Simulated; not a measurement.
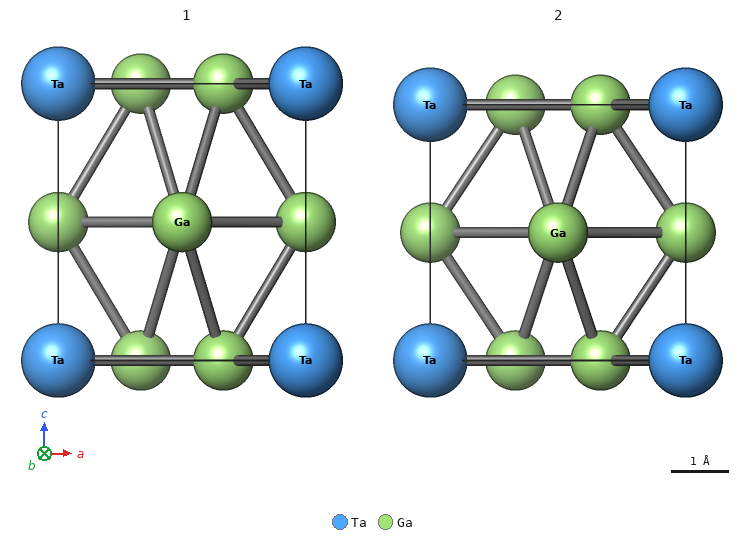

Two geometries of a crystal of TaGa5 (a generated structure, set up in P6/mmm), drawn at one scale. One is the start of a relaxation, the other its converged end. A ball-and-stick model of the cell of the calculation, seen along the b axis.

These are results of DFT PBE, scalar-relativistic, plane waves, PAW, not measurements. (plane-wave cutoff 420 eV; k-point mesh 12 × 12 × 8; occupations gaussian; smearing width 0.1 eV; no spin polarisation; cell and atoms relaxed; force threshold 0.01 eV/Å; at most 80 steps)

Which one is relaxed?

Structure 1 is the relaxed one. No atom moves by more than 0.005 Å relative to the cell. The drawn cell changes as follows: a = b 5.238 → 5.076 Å (−3.1 %), c 4.544 → 4.918 Å (+8.2 %); the volume changes by +1.7 %. Among the contacts that change: Ga–Ga 2.729 → 2.863 Å, Ga–Ta 3.024 → 2.931 Å, Ga–Ga 2.619 → 2.538 Å. The space group stays P6/mmm (No. 191). Over 7 accepted moves (10 points after the start) the energy falls by 0.132 eV per cell of the calculation. All forces vanish by symmetry, so only the cell relaxes. Pressure: −0.06 GPa at the start and 0.00 GPa at the end. The line search rejected the trial step at point 3 of the run, counted from 0. At 2 points the geometry stayed and the basis and grid were re-selected for the new cell (energy shift of 1.6 meV per cell of the calculation at most each time). Cost: 13 min on 1 thread of Intel(R) Xeon(R) Processor @ 2.50GHz (Skylake/Cascade Lake), with other jobs on the host, peak memory 0.67 GiB.
